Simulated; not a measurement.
# Single-point calculation of LaOF

System: LaOF (P4/nmm, 6 atoms in the cell).
Method: DFT PBE+U, scalar-relativistic, plane waves, PAW, Ueff = 5.5 eV on F p, no spin polarisation.

The structure was built on a prototype by a generator; it need not be a known phase. Figures and captions count atoms from 1; the log counts them from 0 in places.

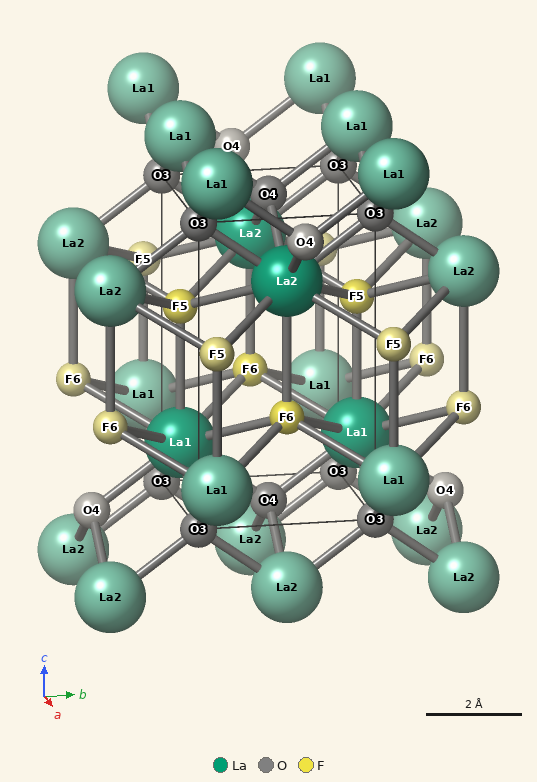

*The structure as given in the input (ball-and-stick view of the cell of the calculation, seen slightly off an axis; neighbours outside the cell are drawn fainter; atoms are numbered from 1 in the order of the input). An atom can appear more than once, as a periodic image.*

## Input
```yaml
crystal:
  lattice:
    - [3.81948729, 0.0, 0.0]
    - [0.0, 3.81948729, 0.0]
    - [0.0, 0.0, 6.73382114]
  atoms:
    - { symbol: La, position: [0.5, 0.0, 0.2058] }
    - { symbol: La, position: [0.0, 0.5, 0.7942] }
    - { symbol: O, position: [0.0, 0.0, 0.0] }
    - { symbol: O, position: [0.5, 0.5, 0.0] }
    - { symbol: F, position: [0.5, 0.0, 0.6497] }
    - { symbol: F, position: [0.0, 0.5, 0.3503] }
basis:
  ecutwfc: 420
kpoints:
  mp_grid: { grid: [6, 6, 4] }
hamiltonian:
  xc: pbe
  hubbard: { sites: [{ species: F, l: p, u_eff: 5.5 }] }
scf:
  occupations: { method: gaussian, width: 0.1 }
output:
  forces: true
  stress: true
  eigenvalues: true
```

Run as:
```bash
dft run input.yaml --threads 8 --pin off --max-ram 14336MiB --backend cpu --events-out ev --progress --plain --runs-dir out
```

## The program's output
```
La: projections on atomic orbitals take those of the free atom [Kr 4d10] 4f0 5s2 5p6 5d1 6s2, of charge +0.00 (hamiltonian.pseudopotentials.projection_atoms); the dataset's partial waves leave at most 1.9e-5 of an orbital's norm unspanned inside its sphere
O: projections on atomic orbitals take those of the free atom [He] 2s2 2p4, of charge +0.00 (hamiltonian.pseudopotentials.projection_atoms); the dataset's partial waves leave at most 1.9e-8 of an orbital's norm unspanned inside its sphere
F: projections on atomic orbitals take those of the free atom [He] 2s2 2p5, of charge +0.00 (hamiltonian.pseudopotentials.projection_atoms); the dataset's partial waves leave at most 1.6e-8 of an orbital's norm unspanned inside its sphere
Engine: dft, aarch64-unknown-linux-gnu
Pseudopotentials: kind: paw
Pseudopotential: La, paw, valence charge 11, recommended cutoff 420 eV (normal), La.paw
Pseudopotential: O, paw, valence charge 6, recommended cutoff 420 eV (normal), O.paw
Pseudopotential: F, paw, valence charge 7, recommended cutoff 420 eV (normal), F.paw
Functional definition: PBE
  parameter kappa = 0.804
  parameter beta = 0.06672455060314922
  exchange = pbe_x(kappa = kappa, mu = beta*pi^2/3)
  correlation = pbe_c(beta = beta)
Crystal: 6 atoms, lattice volume = 98.236 Å³
Basis set: ecut = 420 eV, 1911 PW (Γ), exchange–correlation on 54×54×96 points (8 copies of the dense FFT grid, shifted against one another)
Bands: 30, of which v1, the nominal top of the filled ones, is band 24 counted from 1 (23 counted from 0)
Symmetry: 16 space group operations
Space group: P4/nmm (ITA 129), of the structure as read, at distance tolerance 4.6e-5 Å
k-points: 30 of 144
Non-local potential: La, projectors of the file, l = 0: 3, l = 1: 2, l = 2: 2, l = 3: 3
Non-local potential: O, projectors of the file, l = 0: 2, l = 1: 2, l = 2: 1
Non-local potential: F, projectors of the file, l = 0: 2, l = 1: 2, l = 2: 1
PAW form: soft (Blöchl's): semilocal exchange-correlation on the pseudo side does not see the compensation charge
PAW one-centre angular grid: La, 590 points (default); XC on 64 Gauss nodes
PAW one-centre angular grid: O, 110 points (default); XC on 64 Gauss nodes
PAW one-centre angular grid: F, 110 points (default); XC on 64 Gauss nodes
Initial density: superposition of atomic densities (chi_scale 0.1, normalization cell, long waves of neutral atoms under a Hubbard term (reshape's long-wave potential 0.23 eV rms, cloud 2.73 Å wide))
Initial wavefunctions: pseudopotential atomic-orbital guess
Functional: x = pbe(κ = 0.804, μ = 0.2195149727645171), c = pbe(β = 0.06672455060314922)
SCF iter   1: F=—  HF=-15270.858871 eV  |F-HF|=—  |Δ(HF+E_count)|=         —  Δρ=2.15e-1  dr2=6.18e1  ethr=3.10e-3  ⟨swp⟩=4.1  Hψ=3711  notcnv=0
preconditioner: auto → Resta (q_TF=auto, 2.421 Å⁻¹)  ε∞=6.4  [insulator: Δε(μ)=0.626 eV  Ē_g=10.729 eV  σ=0.100 eV  W_gap=1.00  n_scr=20 (ndim 8)  ℏωp=24.9 eV  f_vac=0.000  D(μ)=0.00/eV (n_scr^D=0)  ε∞_Penn≈6.4]
SCF iter   2: F=—  HF=-15263.423772 eV  |F-HF|=—  |Δ(HF+E_count)|=    7.44e0  Δρ=1.15e-1  dr2=8.42e0  ethr=3.10e-3  ⟨swp⟩=6.6  Hψ=3262  notcnv=0  defer=2
SCF iter   3: F=—  HF=-15261.931040 eV  |F-HF|=—  |Δ(HF+E_count)|=    1.49e0  Δρ=3.69e-2  dr2=2.06e0  ethr=3.10e-3  ⟨swp⟩=3.8  Hψ=2141  notcnv=0  defer=17
SCF iter   4: F=—  HF=-15261.735394 eV  |F-HF|=—  |Δ(HF+E_count)|=   1.96e-1  Δρ=1.55e-2  dr2=4.56e-1  ethr=3.10e-3  ⟨swp⟩=5.7  Hψ=2382  notcnv=0  defer=18
SCF iter   5: F=—  HF=-15261.640172 eV  |F-HF|=—  |Δ(HF+E_count)|=   9.52e-2  Δρ=9.31e-3  dr2=1.31e-1  ethr=9.51e-4  ⟨swp⟩=7.0  Hψ=2205  notcnv=0  defer=23
SCF iter   6: F=—  HF=-15261.618739 eV  |F-HF|=—  |Δ(HF+E_count)|=   2.14e-2  Δρ=3.71e-3  dr2=1.65e-2  ethr=2.72e-4  ⟨swp⟩=5.8  Hψ=2219  notcnv=0  defer=21
SCF iter   7: F=—  HF=-15261.616159 eV  |F-HF|=—  |Δ(HF+E_count)|=   2.58e-3  Δρ=1.75e-3  dr2=2.26e-3  ethr=3.44e-5  ⟨swp⟩=3.5  Hψ=1863  notcnv=0  defer=17
SCF iter   8: F=—  HF=-15261.616292 eV  |F-HF|=—  |Δ(HF+E_count)|=   1.33e-4  Δρ=2.48e-4  dr2=7.15e-5  ethr=4.71e-6  ⟨swp⟩=2.6  Hψ=1602  notcnv=0  defer=17
SCF iter   9: F=—  HF=-15261.616355 eV  |F-HF|=—  |Δ(HF+E_count)|=   6.28e-5  Δρ=4.35e-5  dr2=3.02e-6  ethr=1.49e-7  ⟨swp⟩=2.0  Hψ=1542  notcnv=0  defer=18
SCF iter  10: F=—  HF=-15261.616358 eV  |F-HF|=—  |Δ(HF+E_count)|=   3.41e-6  Δρ=1.27e-5  dr2=1.70e-7  ethr=6.29e-9  ⟨swp⟩=2.0  Hψ=1529  notcnv=0  defer=18
SCF iter  11: F=-15261.616358 eV  HF=-15261.616358 eV  |F-HF|=1.74e-9  |Δ(HF+E_count)|=   7.80e-8  Δρ=1.78e-6  dr2=2.90e-9  ethr=2.08e-10  ⟨swp⟩=15.6  Hψ=6290  notcnv=0
SCF 1 converged in 11 iterations: F = -15261.616358 eV  dr2 = 2.90e-9
  greatest PAW one-centre occupation: 0.973 electrons in one spin orbital (limit 2), on the La atom at site 1 (counted from 0), in its partial waves of l = 0
```

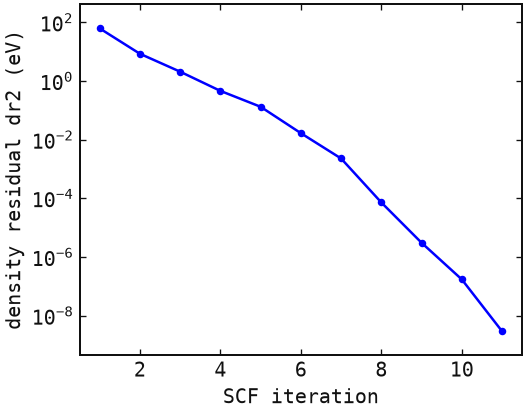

*Convergence of the self-consistent field: density residual dr2 against the SCF iteration.*

The residual falls at every step.

```
SCF converged after 11 iterations
Free energy (F): -15261.616358 eV
Harris-Foulkes:  -15261.616358 eV  (|F-HF|=1.74e-9)
Internal energy: -15261.616358 eV  (E = F + TS)
E sigma→0 (E₀):  -15261.616358 eV
Fermi energy:    9.898143 eV
--- Per-component energies (eV) ---
  E_band       = -116.683743
  E_kinetic    = 1151.183346
  E_local      = -2607.978578  (includes V_loc(G=0)·N_el)
  E_nonlocal   = 436.282318
  E_hartree    = 978.474938
  E_xc         = -588.891613
  E_vxc        = -691.739924  (∫ρ·V_xc dr)
  E_hubbard    = 1.527147  (on-site DFT+U / exact-exchange correction)
  E_vhub       = -28.339677  (the Hubbard potential's part of the band-sum identity)
  E_paw        = -11551.895836  (= ΣΔE_a)
  E_vpaw       = -333.048214  (= ΣTr[D̂ρ^β])
  E_aug_tail   = 0.008983  (compensation charges beyond the density's cutoff)
  E_ewald      = -3080.327064
  E_smearing   = -0.000000  (= −TS)
  E_closure    = 0.000000  (closes the sum)
  Σ components = -15261.616358   (vs F -15261.616358, Δ=0.00e0)
--- Forces (eV/Å), atoms counted from 1 ---
  atom   1  La     0.00000000     0.00000000    -1.11498350
  atom   2  La     0.00000000     0.00000000     1.11498350
  atom   3  O      0.00000000     0.00000000     0.00000000
  atom   4  O      0.00000000     0.00000000    -0.00000000
  atom   5  F      0.00000000     0.00000000    -0.59296925
  atom   6  F      0.00000000     0.00000000     0.59296925
  max |Σ_I F_I| component: 0.00e0 eV/Å
--- Stress (GPa, compression-positive) ---
        2.452842       0.000000       0.000000
        0.000000       2.452842       0.000000
        0.000000       0.000000      -6.871309
  P = ⅓ Tr σ = -0.6552 GPa (-6.552 kbar)
--- Band table (eV; the first three rows and the last of 30) ---
  k-point 0: bands = ["-22.2375", "-22.0556", "-12.6017", "-12.4860", "-9.3809", "-7.3614", "-5.8633", "-5.8633", "-5.5973", "-5.5033", "-5.5033", "-3.7144", "3.1486", "3.3093", "3.3093", "3.4005", "3.5913", "3.5913", "5.5611", "5.8026", "5.8026", "6.2265", "7.9099", "7.9099", "11.7199", "12.3486", "12.4143", "12.6320", "12.6766", "12.7379"]
  k-point 1: bands = ["-22.2334", "-22.0595", "-12.6029", "-12.4842", "-9.3749", "-7.3613", "-5.8522", "-5.8522", "-5.5969", "-5.5153", "-5.5153", "-3.7195", "3.0494", "3.3117", "3.3117", "3.5537", "3.5988", "3.5988", "5.5548", "5.7971", "5.7971", "6.1728", "7.9167", "7.9167", "11.8347", "12.2809", "12.4688", "12.6228", "12.6854", "12.7515"]
  k-point 2: bands = ["-22.2292", "-22.0632", "-12.6042", "-12.4825", "-9.3698", "-7.3613", "-5.8403", "-5.8403", "-5.5962", "-5.5282", "-5.5282", "-3.7243", "2.9876", "3.3142", "3.3142", "3.6064", "3.6064", "3.6668", "5.5486", "5.7917", "5.7917", "6.1174", "7.9233", "7.9233", "12.0561", "12.1077", "12.5480", "12.5863", "12.6957", "12.7891"]
  k-point 29: bands = ["-21.9882", "-21.9882", "-12.5334", "-12.5334", "-9.3601", "-9.3601", "-6.2156", "-6.2156", "-5.9012", "-5.9012", "-3.9889", "-3.9889", "3.1321", "3.1321", "3.1778", "3.1778", "3.6019", "3.6019", "6.2584", "6.2584", "7.2772", "7.2772", "7.9091", "7.9091", "12.5577", "12.5577", "12.6122", "12.6122", "12.6896", "12.6896"]
Occupation matrices written to [file]
```

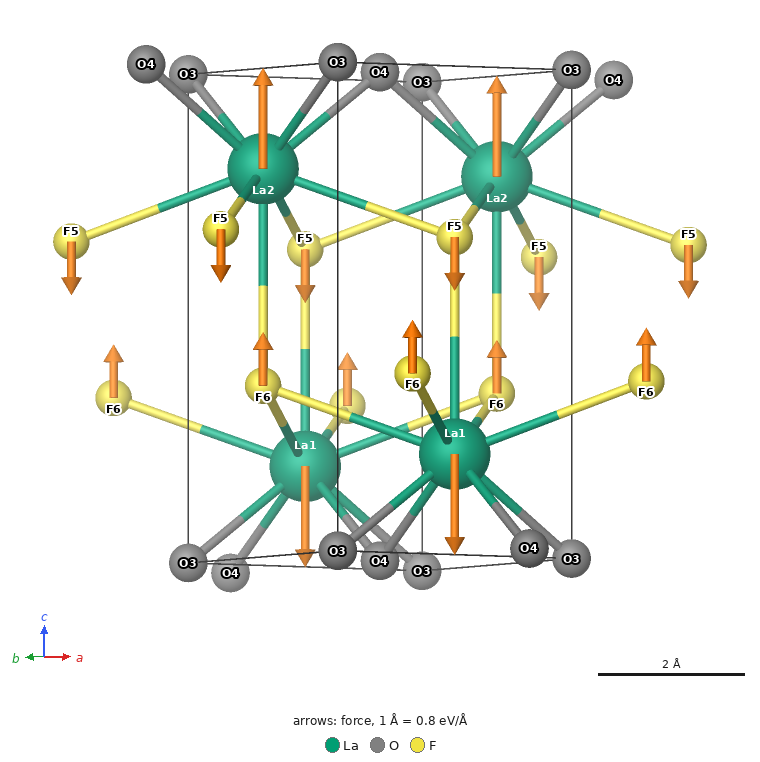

*Forces on the atoms as orange arrows (ball-and-stick view of the cell of the calculation, seen at an oblique angle; bonded neighbours outside the cell are drawn too; atoms are numbered from 1 in the order of the input).*

The largest act on La1, La2 (1.11 eV/Å); F5, F6 (0.59 eV/Å). The geometry is not a stationary point of this energy.

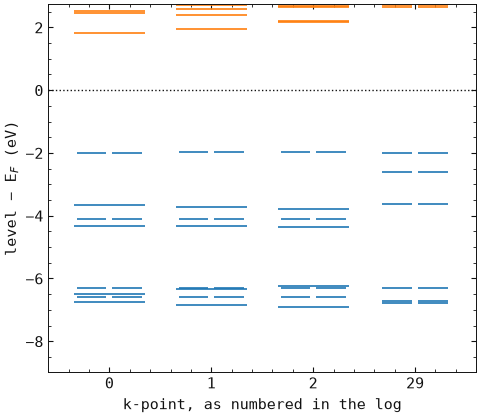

*Kohn–Sham levels near the Fermi level (dotted) at the few k-points that the log prints; levels within 0.02 eV of each other stand side by side.*

Among these points the highest filled and lowest empty levels are 3.80 eV apart; the gap on the full mesh, 3.65 eV, has an edge at a point that isn't printed.

## Summary

| quantity | value |
| --- | --- |
| outcome | converged |
| space group (tolerance 0.01 Å) | P4/nmm (129) |
| electrons treated | 48 |
| free energy | −15261.6164 eV |
| Fermi energy | 9.898 eV |
| gap on the k-point mesh | 3.65 eV |
| pressure | −0.66 GPa |
| largest force (length of the vector) | 1.115 eV/Å |
| hardware | 8 threads of Arm Neoverse V2, 24 GiB of memory available, shared host |
| wall time | 1.6 s (CPU time 11 s) |
| peak memory | 0.6 GiB |
